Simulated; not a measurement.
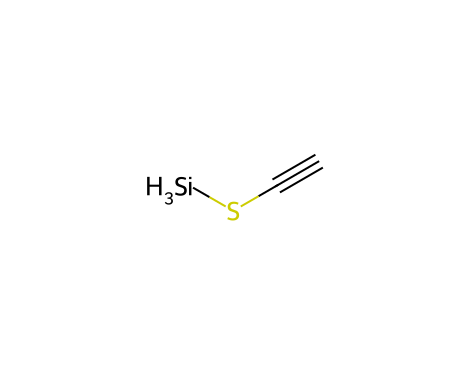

Simulated data, not a measurement (program: the program).

Skeletal drawing of a molecule.

**Transcribe the drawing into SMILES.**

C#CS[SiH3]

**What is the molecular formula?**

C2H4SSi.

**An optimisation with PBE0-D4/def2-TZVP gave a structure of which point group?**

Cs.

Time and hardware: the PBE0-D4/def2-TZVP relaxation behind this (8 atoms in its input) took 19 s on 2 threads of Arm Neoverse V2. The host was shared, so the time is rough. The program was a development build.
